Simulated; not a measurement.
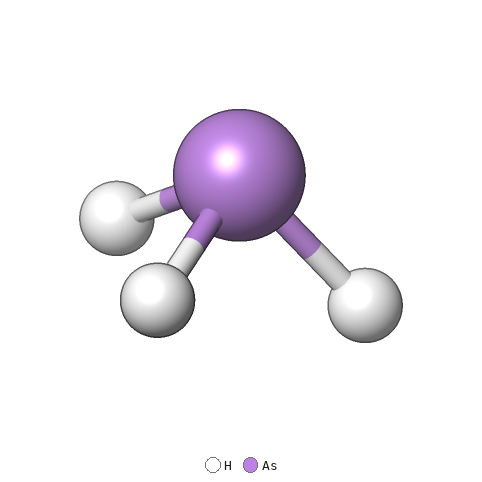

The picture shows a molecular structure as a ball-and-stick model. Every bond is drawn as one stick, whatever its order.

What is the molecular formula?

AsH₃, 4 atoms: 1 arsenic and 3 hydrogen.

How many bonds of each kind are drawn?

3 As–H. Sticks follow a distance rule.

The parts below concern this one geometry. Atoms keep their numbers from picture to picture. The computed structure is the end point of a PBE0-D4/def2-TZVP optimisation.

**Shape**

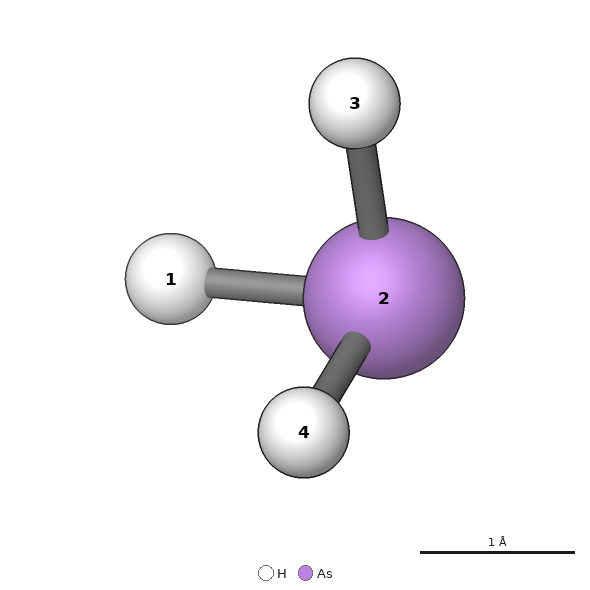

Atoms carry their numbers in the input.

Estimate the angles H1–As2–H3.

```
    angle  degrees
H1–As2–H3     92.0
```

**Charges**

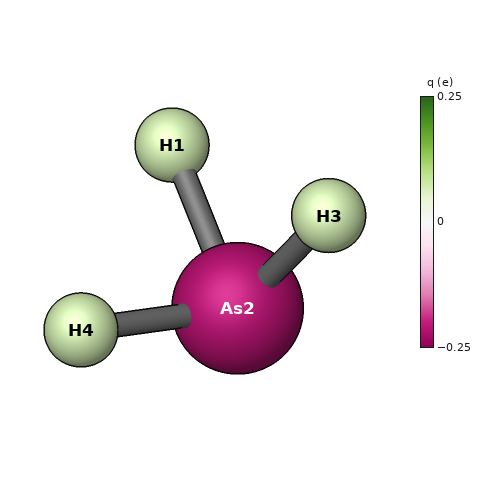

Atoms are coloured by their Mulliken charges. Method: RKS PBE0-D4/def2-TZVP.

List the Mulliken charges.

```json
{"atom": "H1", "value (e)": "0.07"}
{"atom": "As2", "value (e)": "−0.21"}
{"atom": "H3", "value (e)": "0.07"}
{"atom": "H4", "value (e)": "0.07"}
```

**Dipole moment**

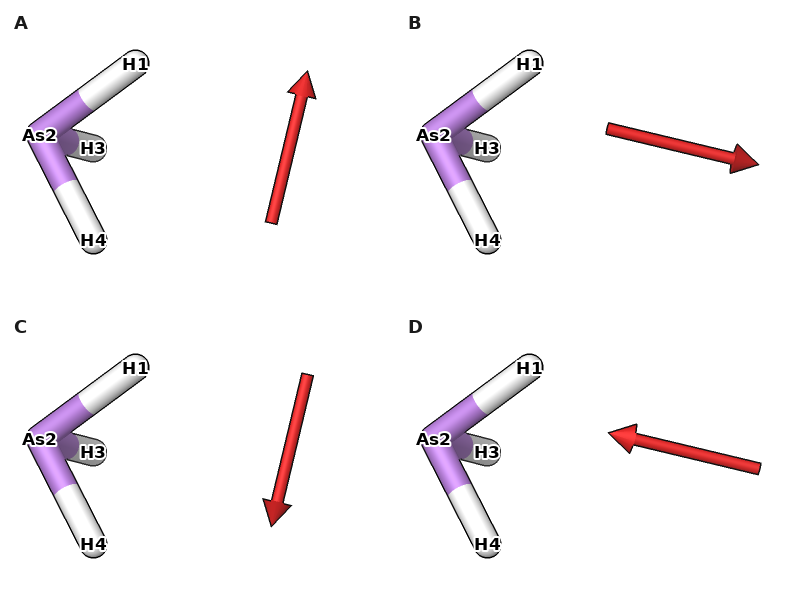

The same molecule four times, each with an arrow. Method: RKS PBE0-D4/def2-TZVP.

Which arrow points along the dipole moment, from the negative to the positive end?

B. The dipole moment is 0.34 D; it points from the side of As2 to the side of H1, H3, H4 (the outermost atoms at the two ends).

**Electronic properties**

Method: RKS PBE0-D4/def2-TZVPP.

Estimate the HOMO energy (Kohn–Sham orbital).

−7.81 eV.

What is the LUMO energy (Kohn–Sham orbital)?

0.68 eV.

Mulliken values depend strongly on the basis set and can even reverse the polarity of a bond.

Wall times with 4 atoms in the input: PBE0-D4/def2-TZVPP, 0.91 s; PBE0-D4/def2-TZVP relaxation, 3.7 s; PBE0-D4/def2-TZVP vibrational analysis, 10 s. They ran on 8 threads of Intel Xeon at 2.5 GHz. Launch command: `dft run in.yaml --threads 8 --pin off --events-out ev --progress --plain --max-ram 19148MiB`. Each time covers all that its run computed. The hosts were shared with other jobs. The program was a development build.
